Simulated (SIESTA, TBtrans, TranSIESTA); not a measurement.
## 2 Pt atoms in a Pb chain as built, then relaxed: current against bias, fitted and tested on a withheld row

System: 2 Pt atoms in a Pb chain as built, then relaxed, 10 Pb and 2 Pt in the cell. Cell as run: a = 9.000, b = 9.000, c = 33.791 Å, angles 90.0, 90.0, 90.0°, 12 atoms.

Method: PBE, numerical atomic orbitals (SZP), PseudoDojo norm-conserving files converted to PSML; open system by non-equilibrium Green functions (SIESTA 5.4.2, TranSIESTA 5.4.2 and TBtrans 5.4.2). No spin polarisation was allowed, although thin structures of Pt can carry moments. Spin-orbit coupling is left out.

Current through one cell, both spins, from the zero-bias transmission.

Computed values, one withheld:

| bias (V) | current (μA) |
| --- | --- |
| 0 | 0.0 |
| 0.25 | 31.6 |
| 0.5 | 66.3 |
| 0.75 | 101.2 |
| 1 | 134.8 |
| 1.25 | ? |
| 1.5 | 192.5 |

What current should the row at bias = 1.25 V hold? Fit a suitable law to the other rows.

**Law.** With a transmission fixed at zero bias and a window split evenly, the current is odd in the bias: the first term is the conductance and the next ones follow the change of the transmission across the window. In symbols, I = c1 V + c3 V³ + c5 V⁵, with current in μA.

**Fit.** Least squares on 5 rows gives c1 = 129.935, c3 = 10.031 and c5 = -4.7787.

| bias (V) | computed | fit | computed − fit |
| --- | --- | --- | --- |
| 0.25 | 31.6 | 32.64 | -1.04 |
| 0.5 | 66.3 | 66.07 | 0.23 |
| 0.75 | 101.2 | 100.55 | 0.65 |
| 1 | 134.8 | 135.19 | -0.39 |
| 1.5 | 192.5 | 192.47 | 0.03 |

In this fit the linear term is a conductance of 1.68 G₀ (G₀ = 77.48 μS).

**Prediction.** At bias = 1.25 V the law predicts 167.43 μA. The computed value is 165.6 μA, 1.83 below the prediction (1.1 % of it). The row lies between fitted rows, so this is an interpolation. The miss is 3.1 times the rms residual of the fit, 0.58.

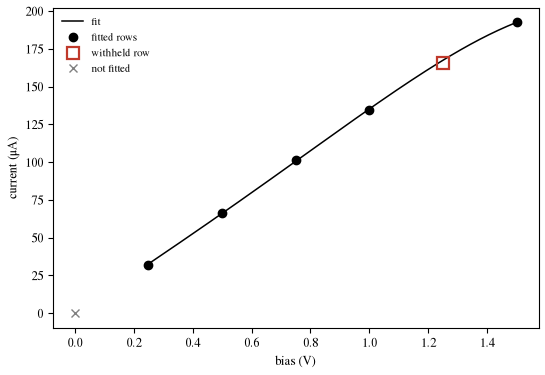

The rows, the fitted law and the withheld row.

Measured cost of this study's runs, whether or not they are used above (TBtrans, transmission, PBE, PtPb5, 12 atoms, k-mesh 1×1×2, basis SZP, transverse mesh 1×1): 6 runs, 1.4 to 1.5 s each, on 4 MPI ranks of Arm Neoverse N1, shared host.

Each time is that of one step. Some steps read the files of earlier runs, which need not all be listed here.

[Hosts, paths, dates, database ids (printed as entryN), source tags and the programs' standing remarks are cut or masked in the printed files.]
